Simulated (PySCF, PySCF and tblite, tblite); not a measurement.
# C₄H₁₁Se+: a path driven as pyramidal inversion, and NMR exchange, part 2 of 2

PySCF and tblite. Atoms count from 0.

### Step 6. Shieldings, start: CAM-B3LYP/pcSseg-1

Job settings and geometry (Å):

```
{"job": {"kind": "nmr", "xc": "CAM-B3LYP", "basis": "pcSseg-1", "pop": false}, "charge": 1, "multiplicity": 1}
C      2.043217    -0.923398     0.152053
C      1.185725     0.290092    -0.150935
Se    -0.475790     0.285397     0.909157
C     -1.369652     1.778616     0.060684
C     -1.416801    -1.164204     0.035861
H      1.553063    -1.848043    -0.144541
H      2.290733    -0.977817     1.210567
H      2.974491    -0.847705    -0.404809
H      0.895765     0.333064    -1.203214
H      1.704936     1.212077     0.119956
H     -1.359665     1.652987    -1.020574
H     -2.394774     1.821404     0.425000
H     -0.855636     2.696976     0.339525
H     -2.460106    -1.131660     0.346027
H     -1.339928    -1.060027    -1.045179
H     -0.983177    -2.108815     0.359012
```

Standard output:

```text
coarse grid: 55248 points
cycle   1  E = -2560.0384613826  dE = -3.838e-01  |g| = 8.208e-01  |ddm| = 3.420e+00
cycle   2  E = -2560.0524411431  dE = -1.398e-02  |g| = 6.317e-01  |ddm| = 9.347e-01
cycle   3  E = -2560.0884242137  dE = -3.598e-02  |g| = 8.698e-02  |ddm| = 5.389e-01
cycle   4  E = -2560.0891823353  dE = -7.581e-04  |g| = 1.597e-02  |ddm| = 6.412e-02
cycle   5  E = -2560.0892451144  dE = -6.278e-05  |g| = 3.807e-03  |ddm| = 1.490e-02
cycle   6  E = -2560.0892491256  dE = -4.011e-06  |g| = 9.001e-04  |ddm| = 4.675e-03
final grid: 117000 points
cycle   7  E = -2560.0892447209  dE = -1.083e-07  |g| = 8.207e-04  |ddm| = 1.835e-03
cycle   8  E = -2560.0892447198  dE =  1.100e-09  |g| = 8.879e-04  |ddm| = 1.439e-03
cycle   9  E = -2560.0892448640  dE = -1.442e-07  |g| = 5.767e-05  |ddm| = 6.883e-04
cycle  10  E = -2560.0892448647  dE = -6.703e-10  |g| = 8.801e-06  |ddm| = 5.470e-05
converged SCF energy = -2560.0892448647

GIAO shielding tensors (ppm)
atom      isotropic    diamagn.    paramagn.     s11        s22        s33       span
  0 C      173.196     246.103     -72.907    160.928    171.511    187.149     26.221
  1 C      133.688     251.985    -118.296     98.723    128.763    173.578     74.855
  2 Se    1473.883    3000.918   -1527.035   1296.435   1512.740   1612.475    316.040
  3 C      157.312     249.017     -91.705    140.061    142.311    189.563     49.502
  4 C      159.394     250.220     -90.826    140.849    146.725    190.608     49.760
  5 H       30.204      30.156       0.047     24.628     29.994     35.989     11.361
  6 H       30.079      28.855       1.224     25.003     28.249     36.985     11.982
  7 H       29.475      26.777       2.699     24.350     25.833     38.243     13.892
  8 H       28.778      32.784      -4.006     23.308     28.410     34.616     11.309
  9 H       28.192      31.055      -2.863     22.324     27.165     35.085     12.760
 10 H       29.253      30.298      -1.045     24.033     26.874     36.853     12.820
 11 H       28.880      28.015       0.864     23.280     25.326     38.033     14.752
 12 H       28.841      28.633       0.208     23.287     25.353     37.883     14.595
 13 H       28.859      28.653       0.206     23.349     25.422     37.807     14.457
 14 H       29.411      30.986      -1.575     24.531     26.587     37.114     12.583
 15 H       28.704      29.577      -0.873     22.995     25.870     37.249     14.254
```

It took 19 s on 1 thread of Intel Xeon 6975P-C, shared host; peak memory 0.78 GiB.

In short: HOMO -15.13 eV, LUMO -3.92 eV.

### Step 7. Shieldings, saddle of leg 1: CAM-B3LYP/pcSseg-1

Job settings and geometry (Å):

```
{"job": {"kind": "nmr", "xc": "CAM-B3LYP", "basis": "pcSseg-1", "pop": false}, "charge": 1, "multiplicity": 1}
C      2.213683    -0.523039     0.626536
C      1.458368    -0.031670    -0.569533
Se    -0.541864     0.149266    -0.219452
C     -1.358535     1.819934     0.403424
C     -1.803194    -1.322837    -0.514651
H      1.890260    -1.514717     0.934851
H      2.132694     0.159316     1.469664
H      3.265692    -0.586022     0.345735
H      1.485957    -0.715777    -1.418392
H      1.729811     0.979163    -0.876186
H     -2.076807     2.151221    -0.344080
H     -1.833011     1.636187     1.365390
H     -0.544234     2.534862     0.502863
H     -2.285136    -1.561503     0.431446
H     -2.524736    -1.011975    -1.267792
H     -1.208948    -2.162409    -0.869824
```

Standard output:

```text
coarse grid: 55248 points
cycle   1  E = -2559.9971056416  dE = -4.502e-01  |g| = 7.647e-01  |ddm| = 3.352e+00
cycle   2  E = -2560.0114788022  dE = -1.437e-02  |g| = 5.322e-01  |ddm| = 6.309e-01
cycle   3  E = -2560.0346823785  dE = -2.320e-02  |g| = 8.731e-02  |ddm| = 3.692e-01
cycle   4  E = -2560.0354705306  dE = -7.882e-04  |g| = 1.355e-02  |ddm| = 6.233e-02
cycle   5  E = -2560.0355141511  dE = -4.362e-05  |g| = 3.763e-03  |ddm| = 1.247e-02
cycle   6  E = -2560.0355180646  dE = -3.914e-06  |g| = 9.247e-04  |ddm| = 4.609e-03
final grid: 117000 points
cycle   7  E = -2560.0355414914  dE =  1.305e-08  |g| = 1.003e-03  |ddm| = 1.522e-03
cycle   8  E = -2560.0355414234  dE =  6.792e-08  |g| = 1.141e-03  |ddm| = 1.567e-03
cycle   9  E = -2560.0355417471  dE = -3.237e-07  |g| = 3.824e-05  |ddm| = 8.195e-04
cycle  10  E = -2560.0355417475  dE = -3.838e-10  |g| = 8.238e-06  |ddm| = 3.398e-05
converged SCF energy = -2560.0355417475

GIAO shielding tensors (ppm)
atom      isotropic    diamagn.    paramagn.     s11        s22        s33       span
  0 C      159.915     246.722     -86.806    134.836    160.376    184.534     49.698
  1 C      103.311     250.055    -146.744     57.821     79.627    172.487    114.666
  2 Se    1670.496    3007.161   -1336.665   1070.977   1902.559   2037.953    966.976
  3 C      150.298     248.166     -97.868    117.704    142.249    190.943     73.240
  4 C      150.639     248.194     -97.556    118.325    142.604    190.986     72.661
  5 H       29.425      29.799      -0.374     25.166     28.665     34.445      9.279
  6 H       29.412      29.784      -0.372     25.161     28.642     34.433      9.273
  7 H       29.584      26.058       3.526     24.652     25.842     38.258     13.606
  8 H       26.822      30.681      -3.859     20.595     26.480     33.391     12.796
  9 H       26.899      30.711      -3.812     20.700     26.513     33.485     12.784
 10 H       27.834      28.257      -0.424     21.672     25.192     36.638     14.967
 11 H       27.861      28.977      -1.116     21.752     25.313     36.517     14.766
 12 H       28.556      29.576      -1.020     23.123     25.775     36.772     13.649
 13 H       27.874      28.991      -1.118     21.759     25.328     36.535     14.775
 14 H       27.843      28.273      -0.430     21.676     25.204     36.649     14.973
 15 H       28.558      29.607      -1.049     23.110     25.792     36.773     13.662
```

Run time: 23 s. Hardware: 1 thread of Intel Xeon 6975P-C, shared host; peak memory 0.89 GiB.

In short: HOMO -13.01 eV, LUMO -5.49 eV.

The fields below are evaluated on a grid from the run's orbitals.

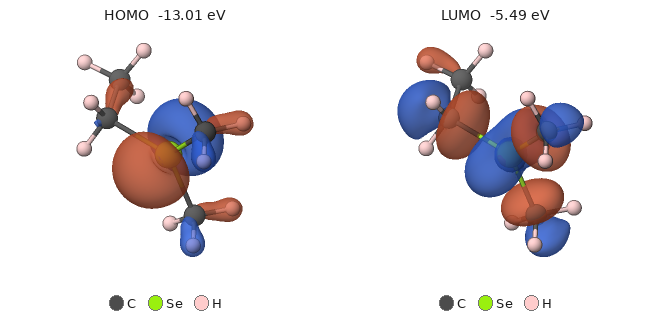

Frontier orbitals at CAM-B3LYP/pcSseg-1; each surface holds 70 % of the orbital's density, blue and red mark the sign.

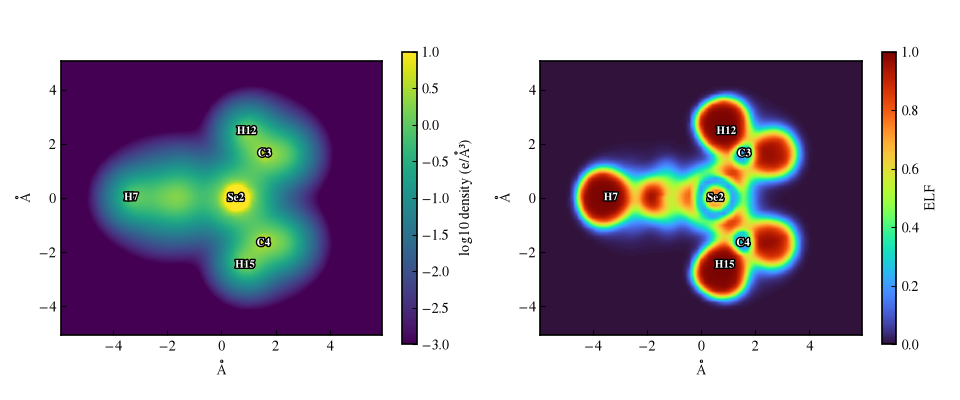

Density (left) and ELF (right) in a plane through or near 6 of the atoms.

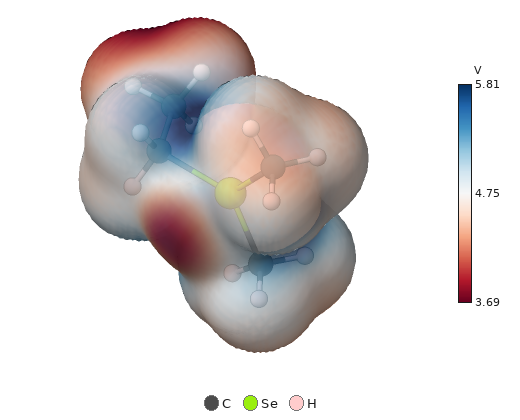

Electrostatic potential on the surface of density 0.002 e/bohr³; red is low, blue high. It runs from 3.69 to 5.81 V.

### Step 8. The path in numbers

Job settings and geometry (Å):

```
{"job": {"smiles": "CC[Se+](C)C", "charge": 1, "mult": 1, "motion": "inversion", "what": "onium", "atoms": [2], "drives": [{"terms": [["t", [4, 1, 3, 2], 0.3333333333333333], ["t", [1, 3, 4, 2], 0.3333333333333333], ["t", [3, 4, 1, 2], 0.3333333333333333]], "neg": true, "n": 8}], "study": "path", "level": {"kind": "nmr", "xc": "CAM-B3LYP", "basis": "pcSseg-1"}, "fields": [80, 100, 700], "first": 2, "seed": 238, "kind": "path"}, "charge": 1, "multiplicity": 1}
C      2.043217    -0.923398     0.152053
C      1.185725     0.290092    -0.150935
Se    -0.475790     0.285397     0.909157
C     -1.369652     1.778616     0.060684
C     -1.416801    -1.164204     0.035861
H      1.553063    -1.848043    -0.144541
H      2.290733    -0.977817     1.210567
H      2.974491    -0.847705    -0.404809
H      0.895765     0.333064    -1.203214
H      1.704936     1.212077     0.119956
H     -1.359665     1.652987    -1.020574
H     -2.394774     1.821404     0.425000
H     -0.855636     2.696976     0.339525
H     -2.460106    -1.131660     0.346027
H     -1.339928    -1.060027    -1.045179
H     -0.983177    -2.108815     0.359012
```

Standard output:

```text
stationary points (kcal/mol above the start)
  n  kind          group   xTB      DFT    lowest mode
  0  minimum      C1       0.00     0.00      55.3
  1  saddle       Cs      36.81    34.28    -440.3
  2  minimum      C1      -0.00     0.00      56.3

GFN2-xTB energies: T/K, barrier G, reaction G (kcal/mol), k forward, k back (1/s)
 150.00    34.75     0.00   7.27e-39   7.36e-39
 200.00    34.68     0.00   5.36e-26   5.42e-26
 250.00    34.62     0.00   2.82e-18   2.84e-18
 298.15    34.60     0.01   2.72e-13   2.75e-13
 350.00    34.59     0.01   1.85e-09   1.87e-09
 400.00    34.59     0.01   1.05e-06   1.06e-06
 500.00    34.66     0.01    0.00739    0.00744

CAM-B3LYP/pcSseg-1 + D3(BJ) energies: T/K, barrier G, reaction G (kcal/mol), k forward, k back (1/s)
 150.00    32.23     0.00   3.48e-35   3.53e-35
 200.00    32.15     0.01   3.08e-23   3.12e-23
 250.00    32.10     0.01   4.54e-16    4.6e-16
 298.15    32.07     0.01   1.93e-11   1.95e-11
 350.00    32.06     0.01   6.99e-08   7.06e-08
 400.00    32.07     0.01   2.51e-05   2.53e-05
 500.00    32.13     0.01     0.0939     0.0947
```

Barriers by level (kcal/mol; entropies in cal/(mol K)). Zero-point and thermal terms come from xTB in every row. ΔG‡ leaves symmetry out; the rate counts one path; effective ΔG‡, where given, is the barrier that would give that rate by Eyring's equation alone:

| level | ΔE‡ | with zero-point | ΔH‡ | ΔS‡ | ΔG‡ (298 K) | ΔE of reaction | k at 298 K (1/s) | effective ΔG‡ |
| --- | --- | --- | --- | --- | --- | --- | --- | --- |
| GFN2-xTB | 36.81 | 35.08 | 35.19 | 2.0 | 34.60 | 0.00 | 2.7e-13 | 34.60 |
| CAM-B3LYP/pcSseg-1 + D3(BJ) | 34.28 | 32.55 | 32.66 | 2.0 | 32.07 | 0.00 | 1.9e-11 | 32.07 |

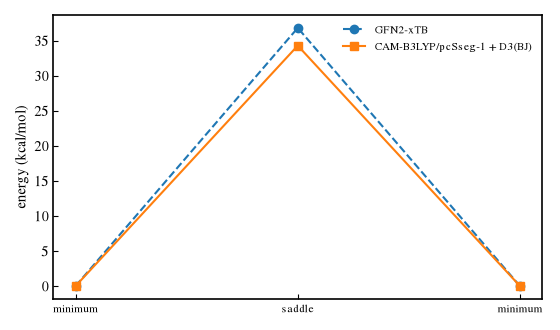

The xTB stationary points, at both levels.

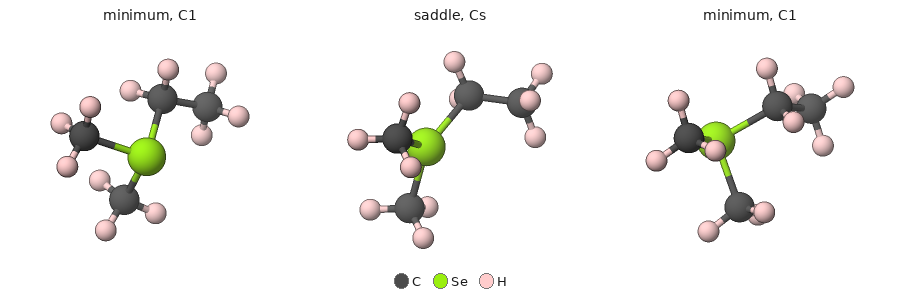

The stationary points in order.

Sites that the driver pairs across this motion, and where their lines would merge (no couplings; faster rotations or exchange between molecules can average them sooner):

```csv
nucleus,sites: shielding (ppm),proton frequency (MHz),spread (Hz),coalescence (K),lines at 298 K
1H,H8: 28.78; H9: 28.19,80,47,636,2
1H,H8: 28.78; H9: 28.19,100,59,641,2
1H,H8: 28.78; H9: 28.19,700,411,694,2
```

### Step 9. Summary of results

The summary covers parts 1 to 2.

| quantity | value |
| --- | --- |
| barrier (CAM-B3LYP/pcSseg-1 + D3(BJ)) | ΔE‡ 34.3, ΔG‡(298 K) 32.1 kcal/mol |
| barrier (GFN2-xTB) | ΔE‡ 36.8 kcal/mol |
| rate at 298 K | 1.9e-11 s⁻¹ |
| end of the path | the start, renumbered or mirrored |
| coalescence of 1H H8 | 694 K at 700 MHz |
| stages that failed or stayed incomplete | 1 |

**Reading.** DFT puts the top 34.3 kcal/mol above the start (xTB: 36.8); the rate from the DFT barrier is 1.9e-11 s⁻¹ at 298 K. An error of 1.4 kcal/mol changes that rate tenfold. The 1H lines of H8 and its partners, 411 Hz apart at 700 MHz, merge at 694 K, so by this path alone the exchange at 298 K is slow for them; other paths were not followed. It was not proven that each saddle links the two ends.
